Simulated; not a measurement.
## Run report: CH$_{7}$FOSi, geometry relaxation (part 2 of 4)

CH$_{7}$FOSi; RKS PBE0-D4/def2-TZVP. The geometry is a transition state displaced along its imaginary mode. The reaction was set up to form Si1–F7 and O2–H6 and to break Si1–O2 and H6–F7 (atoms counted from 1 in the order of the input); sticks are drawn by distance alone.

Geometry of the input (Å):
```
Si -0.2482  0.3249  -0.6851
O  0.9695  1.0528  0.7036
H  0.3284  -0.4723  -1.8000
H  -1.5935  0.9446  -0.7128
C  -0.6205  -1.1554  0.5272
H  1.2593  1.6050  0.1007
F  0.4145  1.7028  -1.3944
H  1.6973  0.4910  0.9947
H  0.2267  -1.8234  0.7460
H  -1.3671  -1.7984  0.0297
H  -1.0664  -0.8714  1.4904
```

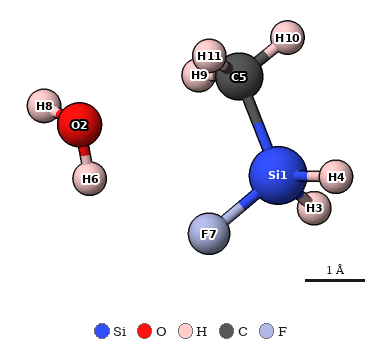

**Figure 1.** The geometry at step 12 of the log (ball-and-stick view, seen at a tilt; atoms are numbered from 1 in the order of the input).

### Output, continued
```
Atom 7 at     1.339452     2.129954     1.768761 Å, force    -0.000426    -0.000258     0.000989 eV/Å
Atom 8 at     0.051143    -2.127985    -0.121997 Å, force    -0.000242     0.000336    -0.000081 eV/Å
Atom 9 at    -1.589393    -1.652591     0.340509 Å, force     0.000173     0.000159    -0.000123 eV/Å
Atom 10 at    -0.192707    -0.898662     1.138998 Å, force    -0.000327    -0.000187    -0.000620 eV/Å
Dipole moment:    -0.166211     0.092662    -0.044216 e Å
```

### Trajectory as extended XYZ (Å, eV, eV/Å), 59 frames, from step=1 to step=59
```
11
Properties=species:S:1:pos:R:3:forces:R:3 step=1 energy=-13786.52642
Si   -0.2482    0.3249   -0.6851   -0.8777  -1.2318   0.0040
O     0.9695    1.0528    0.7036   -2.0670  -4.6756   4.9652
H     0.3284   -0.4723   -1.8000   -0.0980  -0.2831  -0.0642
H    -1.5935    0.9446   -0.7128   -0.2140  -0.1400   0.0194
C    -0.6205   -1.1554    0.5272    0.0386   0.1260  -0.0589
H     1.2593    1.6050    0.1007    2.9123   5.2456  -4.6811
F     0.4145    1.7028   -1.3944    0.2854   0.5344  -0.0365
H     1.6973    0.4910    0.9947   -0.2275  -0.1243   0.1326
H     0.2267   -1.8234    0.7460    0.0089   0.1873  -0.0893
H    -1.3671   -1.7984    0.0297    0.1477   0.2416  -0.0550
H    -1.0664   -0.8714    1.4904    0.0914   0.1199  -0.1361
11
Properties=species:S:1:pos:R:3:forces:R:3 step=2 energy=-13787.01891
Si   -0.2715    0.3117   -0.7116   -0.4523  -0.6349   0.0219
O     0.9552    1.0128    0.7219    0.0894  -0.3976   0.5431
H     0.2624   -0.5309   -1.8241   -0.0906   0.0471  -0.0866
H    -1.6448    0.8832   -0.7333   -0.0235  -0.0222  -0.1169
C    -0.6005   -1.1266    0.5179    0.0714   0.0944  -0.0100
H     1.3334    1.6652    0.1291    0.5339   0.6350  -0.1778
F     0.4240    1.7154   -1.3633    0.0044   0.1055  -0.0799
H     1.6390    0.4087    1.0382   -0.1777   0.0446   0.0182
H     0.2738   -1.7590    0.7270   -0.0604   0.0603  -0.0415
H    -1.3404   -1.7708    0.0224    0.0653   0.0555   0.0246
H    -1.0306   -0.8097    1.4757    0.0401   0.0124  -0.0951
11
Properties=species:S:1:pos:R:3:forces:R:3 step=3 energy=-13787.06500
Si   -0.2890    0.2930   -0.7098   -0.5244   0.0894  -1.1621
O     0.9721    1.0266    0.7453    0.4468   0.1065   0.0179
H     0.1058   -0.4913   -1.9330    0.0904  -0.1308   0.3040
H    -1.6691    0.8362   -0.8761   -0.0295  -0.0720   0.3129
C    -0.5724   -1.1188    0.5325    0.0803   0.0921  -0.0577
H     1.4588    1.6734    0.1993   -0.0783  -0.2180   0.3098
F     0.4078    1.7007   -1.3641    0.0736  -0.1306   0.2714
H     1.5755    0.3802    1.1368   -0.1320   0.1968  -0.0441
H     0.3105   -1.7374    0.7209    0.0410  -0.0025   0.0367
H    -1.3133   -1.7737    0.0607    0.0059   0.0408  -0.0372
H    -0.9867   -0.7889    1.4874    0.0262   0.0283   0.0485
11
Properties=species:S:1:pos:R:3:forces:R:3 step=4 energy=-13787.13661
Si   -0.3221    0.2853   -0.7597   -0.1109   0.3018  -0.7790
O     0.9708    1.0192    0.7486    0.6381   0.3896  -0.0427
H     0.1076   -0.5458   -1.9358   -0.0523   0.0573   0.1229
H    -1.7130    0.8273   -0.8419    0.0982  -0.0513   0.0636
C    -0.5629   -1.1019    0.5095    0.0706   0.0675   0.0606
H     1.4996    1.6812    0.2534   -0.3094  -0.5357   0.4417
F     0.4087    1.6931   -1.3741   -0.2166  -0.4500   0.2311
H     1.5446    0.3684    1.1755   -0.1142   0.2367  -0.0916
H     0.3289   -1.7119    0.6866    0.0131  -0.0071  -0.0045
H    -1.3154   -1.7633    0.0667   -0.0096  -0.0004  -0.0099
H    -0.9467   -0.7517    1.4710   -0.0070  -0.0085   0.0077
11
Properties=species:S:1:pos:R:3:forces:R:3 step=5 energy=-13787.24480
Si   -0.3928    0.2540   -0.8493    0.0535   0.5842  -0.6102
O     1.0249    1.0605    0.8141    0.7435   0.2011   0.1009
H     0.0211   -0.5959   -2.0069   -0.1404   0.0737  -0.0411
H    -1.7831    0.7973   -0.8623    0.0858  -0.0500  -0.1100
C    -0.5548   -1.0885    0.4745    0.2417   0.1673   0.1828
H     1.6299    1.6703    0.3441   -0.4423  -0.5832   0.4582
F     0.3813    1.6536   -1.3959   -0.3643  -0.9021   0.4761
H     1.5356    0.4132    1.3269   -0.1508   0.4528  -0.3000
H     0.3546   -1.6809    0.6253   -0.0459   0.0247  -0.0331
H    -1.3214   -1.7692    0.0837    0.0164   0.0521  -0.0275
H    -0.8952   -0.7144    1.4457    0.0028  -0.0205  -0.0961
11
Properties=species:S:1:pos:R:3:forces:R:3 step=6 energy=-13787.44854
Si   -0.4894    0.2045   -0.9515    0.2319   0.6697  -0.5831
O     1.1015    1.0937    0.9265    1.0196   0.1398   0.3174
H    -0.1169   -0.6519   -2.1177   -0.2071   0.1154  -0.0428
H    -1.8783    0.7540   -0.9472    0.1292  -0.0640  -0.1597
C    -0.5441   -1.0701    0.4378    0.2389   0.3017   0.1497
H     1.7342    1.6823    0.4630   -0.5762  -0.6759   0.5205
F     0.3734    1.5781   -1.3766   -0.5886  -1.1906   0.5371
H     1.6039    0.4783    1.4926   -0.2346   0.6321  -0.4832
H     0.3803   -1.6456    0.5573   -0.0925   0.0709  -0.0588
H    -1.3285   -1.7647    0.1040    0.0587   0.0567   0.0153
H    -0.8360   -0.6587    1.4118    0.0206  -0.0556  -0.2125
11
Properties=species:S:1:pos:R:3:forces:R:3 step=7 energy=-13787.69258
Si   -0.5805    0.1541   -1.0498    0.3898   0.6413  -0.1277
O     1.1722    1.1448    1.1008    1.2550   0.1195   0.0617
H    -0.2310   -0.6979   -2.2184   -0.2148   0.0931  -0.1088
H    -1.9597    0.7166   -1.0305    0.0743  -0.0646  -0.2185
C    -0.5396   -1.0430    0.3973    0.1054   0.2735   0.0287
H     1.7876    1.6572    0.5275   -0.7326  -0.6689   0.7023
F     0.3562    1.4918   -1.3358   -0.5841  -1.1160   0.4071
H     1.7213    0.5297    1.6247   -0.3505   0.6453  -0.4821
H     0.4018   -1.5914    0.5024   -0.0959   0.0717  -0.0640
H    -1.3246   -1.7652    0.1179    0.1199   0.0530   0.0742
H    -0.8036   -0.5967    1.3640    0.0336  -0.0480  -0.2729
11
Properties=species:S:1:pos:R:3:forces:R:3 step=8 energy=-13787.90411
Si   -0.6620    0.1059   -1.1245   -0.0397  -0.3134   0.1381
O     1.2470    1.1837    1.2765    1.4282   0.0635  -0.1929
H    -0.3532   -0.7258   -2.3142   -0.1813  -0.0050  -0.1207
H    -2.0250    0.6894   -1.1414   -0.0482  -0.0284  -0.1311
C    -0.5355   -1.0093    0.3578   -0.2584  -0.0583  -0.0920
H     1.7936    1.6684    0.6146   -0.7711  -0.5989   0.7563
F     0.3379    1.3448   -1.2664    0.2278   0.2185   0.0317
H     1.8712    0.5596    1.6977   -0.5388   0.6053  -0.3404
H     0.4184   -1.5317    0.4542   -0.0234   0.0750  -0.0610
H    -1.3131   -1.7642    0.1412    0.1696   0.0491   0.1662
H    -0.7792   -0.5206    1.3045    0.0353  -0.0074  -0.1543
11
Properties=species:S:1:pos:R:3:forces:R:3 step=9 energy=-13788.00918
Si   -0.6909    0.0619   -1.1704   -0.0131  -0.0805  -0.1773
O     1.3127    1.2859    1.4349    0.5778   0.0386  -0.1211
H    -0.4638   -0.7580   -2.3870   -0.0908   0.0436  -0.1040
H    -2.0386    0.6852   -1.1817    0.0405   0.0634  -0.0674
C    -0.5564   -1.0486    0.2980   -0.1042  -0.0704   0.3731
H     1.7623    1.7361    0.6996   -0.3458  -0.3457   0.4037
F     0.3888    1.2517   -1.2706   -0.0277  -0.0796   0.0978
H     1.9631    0.6685    1.7982   -0.2203   0.3137  -0.1792
H     0.3669   -1.6371    0.3111   -0.0835   0.0974  -0.0142
H    -1.4058   -1.7527    0.2252    0.2452   0.1734   0.0432
H    -0.6383   -0.4929    1.2428    0.0218  -0.1539  -0.2546
11
Properties=species:S:1:pos:R:3:forces:R:3 step=10 energy=-13788.06489
Si   -0.7502    0.0227   -1.2588    0.1895  -0.3433   0.4406
O     1.3617    1.2940    1.6023    0.3582   0.0701  -0.1906
H    -0.6282   -0.8022   -2.4920   -0.0119   0.0960   0.0086
H    -2.0620    0.7106   -1.2276    0.0095   0.1159  -0.0799
C    -0.5477   -1.0300    0.2701    0.0568   0.1214  -0.5520
H     1.6788    1.6919    0.7763   -0.1974  -0.2806   0.3643
F     0.4181    1.1300   -1.3123   -0.0628   0.0334  -0.0863
H     2.0840    0.7382    1.9201   -0.1822   0.2147  -0.1552
H     0.3873   -1.5899    0.2611    0.0559  -0.0340  -0.0526
H    -1.3709   -1.7381    0.2935   -0.1985  -0.2359   0.0579
H    -0.5706   -0.4272    1.1670   -0.0171   0.2423   0.2451
11
Properties=species:S:1:pos:R:3:forces:R:3 step=11 energy=-13788.04677 accepted=F
Si   -0.7098    0.0296   -1.2266   -0.3967  -0.2838  -0.1256
O     1.3932    1.4150    1.6792    0.8958  -0.2869  -1.7864
H    -0.6158   -0.7837   -2.4650    0.0027   0.0441  -0.0487
H    -2.0118    0.7470   -1.1918    0.1007   0.0746  -0.0439
C    -0.5470   -1.0461    0.2653    0.4040   0.1324  -0.1482
H     1.5220    1.6025    0.7013   -0.3789  -0.2788   1.7782
F     0.4634    1.1208   -1.3172    0.1918   0.1332   0.1313
H     2.0594    0.7206    1.8486   -0.5544   0.5669  -0.0324
H     0.3742   -1.6314    0.2416    0.0075  -0.0442  -0.0133
H    -1.3867   -1.7308    0.2992   -0.2534  -0.2104   0.0081
H    -0.5410   -0.4434    1.1652   -0.0191   0.1529   0.2809
11
Properties=species:S:1:pos:R:3:forces:R:3 step=12 energy=-13788.09028
Si   -0.7411    0.0118   -1.2427   -0.0690  -0.0618  -0.0049
O     1.3855    1.3557    1.6500    0.4056   0.0921  -0.6621
H    -0.6282   -0.7814   -2.4958    0.0146   0.0067   0.0346
H    -2.0378    0.7362   -1.2411    0.0333   0.0219   0.0139
C    -0.5495   -1.0412    0.2688    0.0369   0.0385  -0.1391
H     1.6070    1.6392    0.7406   -0.2741  -0.2748   0.7203
F     0.4268    1.1184   -1.2992    0.0768   0.0386   0.0233
H     2.0886    0.7417    1.8941   -0.1718   0.1792  -0.0712
H     0.3848   -1.6060    0.2473   -0.0018  -0.0143  -0.0110
H    -1.3786   -1.7498    0.3113   -0.0517  -0.0781   0.0358
H    -0.5575   -0.4246    1.1665    0.0012   0.0520   0.0604
11
Properties=species:S:1:pos:R:3:forces:R:3 step=13 energy=-13788.10937
Si   -0.7171    0.0129   -1.2243   -0.0174  -0.0136   0.0019
O     1.3657    1.3911    1.6376    0.2291   0.0443  -0.3629
H    -0.6326   -0.7547   -2.4940    0.0002  -0.0034   0.0192
H    -1.9835    0.7885   -1.1996    0.0348   0.0112   0.0101
C    -0.5561   -1.0772    0.2632    0.0199  -0.0005  -0.0587
H     1.5200    1.6534    0.7152   -0.1346  -0.1961   0.4328
F     0.4932    1.0780   -1.2638    0.0403   0.0179   0.0218
H     2.1078    0.8209    1.8661   -0.1332   0.1383  -0.0787
H     0.3462   -1.6931    0.2175   -0.0444   0.0208  -0.0135
H    -1.4238   -1.7416    0.3067    0.0033  -0.0381   0.0327
H    -0.5197   -0.4784    1.1752    0.0020   0.0191  -0.0048
11
Properties=species:S:1:pos:R:3:forces:R:3 step=14 energy=-13788.11799
Si   -0.7035    0.0221   -1.2210   -0.0891  -0.1106   0.0034
O     1.3798    1.4337    1.6580    0.0705   0.0597  -0.7845
H    -0.6355   -0.7482   -2.4890    0.0015   0.0219  -0.0039
H    -1.9569    0.8155   -1.1790    0.0298   0.0265  -0.0091
C    -0.5526   -1.0802    0.2598    0.0478   0.0364  -0.1020
H     1.4129    1.5606    0.6881   -0.0518  -0.1207   0.7824
F     0.5228    1.0699   -1.2612    0.0594   0.0159   0.0698
H     2.1210    0.8551    1.8572   -0.0462   0.0597  -0.0351
H     0.3399   -1.7072    0.2056    0.0057  -0.0032  -0.0110
H    -1.4255   -1.7357    0.3097   -0.0289  -0.0254   0.0147
H    -0.5025   -0.4855    1.1717    0.0013   0.0398   0.0753
11
Properties=species:S:1:pos:R:3:forces:R:3 step=15 energy=-13788.12334
Si   -0.7186   -0.0026   -1.2376    0.1111   0.1739   0.2202
O     1.4147    1.4797    1.6848    0.0370  -0.0538  -0.0085
H    -0.6417   -0.7309   -2.5285   -0.0141  -0.0305   0.0308
H    -1.9377    0.8425   -1.1922   -0.0091  -0.0344  -0.0378
C    -0.5718   -1.0958    0.2463   -0.1211  -0.1876  -0.0308
H     1.3555    1.5469    0.7273   -0.0578   0.0204  -0.0663
F     0.5426    1.0074   -1.1994    0.0460   0.0603  -0.0815
H     2.1994    0.9491    1.8402   -0.0096   0.0196   0.0328
H     0.3079   -1.7392    0.1739    0.0136  -0.0030  -0.0075
H    -1.4522   -1.7411    0.3153   -0.0036  -0.0404   0.0268
H    -0.4980   -0.5160    1.1697    0.0076   0.0754  -0.0783
11
Properties=species:S:1:pos:R:3:forces:R:3 step=16 energy=-13788.13356
Si   -0.6872    0.0232   -1.2046   -0.0033  -0.0468  -0.0115
O     1.3575    1.4445    1.6437    0.1297  -0.0997   0.0932
H    -0.6365   -0.7139   -2.4921    0.0140   0.0059  -0.0006
H    -1.9018    0.8751   -1.1704    0.0248   0.0035   0.0324
C    -0.5634   -1.1058    0.2559   -0.0533  -0.0292   0.0019
H     1.2896    1.5122    0.6871    0.0100   0.0167  -0.0762
F     0.5874    1.0185   -1.1947   -0.0032   0.0127   0.0026
H     2.1806    0.9713    1.8016   -0.1364   0.0929  -0.0276
H     0.3060   -1.7635    0.1750   -0.0116   0.0277  -0.0056
H    -1.4569   -1.7349    0.3201    0.0198   0.0171  -0.0027
H    -0.4754   -0.5266    1.1782    0.0095  -0.0009  -0.0058
11
Properties=species:S:1:pos:R:3:forces:R:3 step=17 energy=-13788.12998 accepted=F
Si   -0.6791    0.0213   -1.1993   -0.0035  -0.0081   0.0514
O     1.3155    1.3936    1.6299    0.7080  -0.2259  -0.0525
H    -0.6360   -0.7027   -2.4947   -0.0004   0.0126   0.0004
H    -1.8786    0.8935   -1.1433    0.0155  -0.0053  -0.0090
C    -0.5725   -1.1175    0.2537   -0.0393  -0.0432   0.0050
H     1.2887    1.5152    0.6717   -0.0344  -0.0173   0.1520
F     0.6077    1.0023   -1.1816   -0.0050   0.0066  -0.0366
H     2.2129    1.0565    1.8015   -0.6656   0.2533  -0.0803
H     0.2892   -1.7844    0.1666   -0.0149   0.0194   0.0104
H    -1.4740   -1.7352    0.3170    0.0237   0.0179  -0.0107
H    -0.4736   -0.5426    1.1784    0.0159  -0.0100  -0.0301
11
Properties=species:S:1:pos:R:3:forces:R:3 step=18 energy=-13788.13571
Si   -0.6812    0.0211   -1.1990   -0.0184  -0.0017  -0.0296
O     1.3338    1.4309    1.6320    0.0552  -0.0356   0.0103
H    -0.6434   -0.7052   -2.4932    0.0041   0.0009   0.0020
H    -1.8842    0.8878   -1.1462    0.0097   0.0009   0.0136
C    -0.5669   -1.1158    0.2535   -0.0134  -0.0250   0.0178
H     1.2983    1.5139    0.6735   -0.0029   0.0081  -0.0103
F     0.6012    1.0068   -1.1950    0.0098   0.0028   0.0047
H     2.1806    1.0155    1.8128   -0.0490   0.0362   0.0001
H     0.2954   -1.7813    0.1669   -0.0054   0.0069  -0.0037
H    -1.4673   -1.7340    0.3180    0.0106   0.0093   0.0004
H    -0.4663   -0.5398    1.1766   -0.0003  -0.0028  -0.0053
11
Properties=species:S:1:pos:R:3:forces:R:3 step=19 energy=-13788.13757
Si   -0.6725    0.0198   -1.1928   -0.0030  -0.0103  -0.0118
O     1.2995    1.4200    1.6173    0.0323  -0.0038   0.0046
H    -0.6762   -0.6916   -2.4965    0.0035   0.0105   0.0096
H    -1.8500    0.9184   -1.1065    0.0133   0.0042   0.0026
C    -0.5691   -1.1368    0.2455   -0.0212   0.0052   0.0010
H     1.3050    1.5139    0.6587    0.0100  -0.0141   0.0209
F     0.6379    0.9696   -1.1992   -0.0144  -0.0047  -0.0093
H     2.1793    1.1102    1.8447   -0.0372   0.0235  -0.0145
H     0.2735   -1.8235    0.1414    0.0069  -0.0093  -0.0049
H    -1.4860   -1.7290    0.3160    0.0055  -0.0028  -0.0006
H    -0.4412   -0.5711    1.1713    0.0043   0.0018   0.0023
11
Properties=species:S:1:pos:R:3:forces:R:3 step=20 energy=-13788.13806
Si   -0.6731    0.0166   -1.1937   -0.0025   0.0085  -0.0162
O     1.3029    1.4473    1.6227    0.0202  -0.0145  -0.0085
H    -0.6861   -0.6884   -2.5005    0.0031   0.0051   0.0075
H    -1.8429    0.9243   -1.0998    0.0101   0.0002   0.0040
C    -0.5718   -1.1454    0.2403    0.0023  -0.0003   0.0040
H     1.3094    1.5088    0.6616    0.0013  -0.0005   0.0098
F     0.6438    0.9576   -1.2003   -0.0129  -0.0134  -0.0002
H     2.1777    1.1308    1.8583   -0.0210   0.0170  -0.0009
H     0.2622   -1.8416    0.1267   -0.0030  -0.0022  -0.0037
H    -1.4944   -1.7278    0.3190    0.0091   0.0052   0.0030
H    -0.4274   -0.5821    1.1656   -0.0067  -0.0051   0.0012
11
Properties=species:S:1:pos:R:3:forces:R:3 step=21 energy=-13788.11139 accepted=F
Si   -0.6643    0.0138   -1.1883    0.0455   0.0377  -0.0112
O     1.2515    1.4144    1.6079    1.5073  -0.1442   0.3629
H    -0.7398   -0.6688   -2.5080    0.0055   0.0373   0.0471
H    -1.7933    0.9713   -1.0467    0.0581  -0.0383  -0.0112
C    -0.5767   -1.1760    0.2254    0.0126  -0.0038   0.0210
H     1.3228    1.4863    0.6470   -0.0061  -0.0252   0.1400
F     0.6945    0.8995   -1.2121   -0.1067  -0.0587  -0.0143
H     2.1885    1.3121    1.9196   -1.4995   0.1677  -0.4959
H     0.2246   -1.9074    0.0810   -0.0606   0.0494   0.0069
H    -1.5243   -1.7173    0.3206    0.0603   0.0262   0.0030
H    -0.3834   -0.6278    1.1533   -0.0163  -0.0482  -0.0483
11
Properties=species:S:1:pos:R:3:forces:R:3 step=22 energy=-13788.13814
Si   -0.6741    0.0152   -1.1951   -0.0108   0.0107  -0.0053
O     1.3017    1.4435    1.6233   -0.0108  -0.0036   0.0275
H    -0.6910   -0.6889   -2.5019    0.0011  -0.0035   0.0048
H    -1.8417    0.9251   -1.0988    0.0042   0.0019   0.0031
C    -0.5720   -1.1456    0.2400   -0.0006  -0.0058  -0.0015
H     1.3153    1.5146    0.6638    0.0025  -0.0037  -0.0318
F     0.6437    0.9536   -1.2054    0.0059   0.0005   0.0026
H     2.1774    1.1354    1.8644    0.0066   0.0071   0.0020
H     0.2623   -1.8413    0.1255   -0.0012  -0.0067  -0.0023
H    -1.4943   -1.7284    0.3185    0.0101   0.0042   0.0043
H    -0.4272   -0.5830    1.1656   -0.0070  -0.0011  -0.0034
```

Timing: the PBE0-D4/def2-TZVP run behind this (11 atoms in its input) needed 1.9 min of wall time on 4 threads of Arm Neoverse V1. The command was `dft run in.yaml --threads 4 --pin off --events-out ev --progress --plain --max-ram 9574MiB`. The host was shared, and the program was a development build.
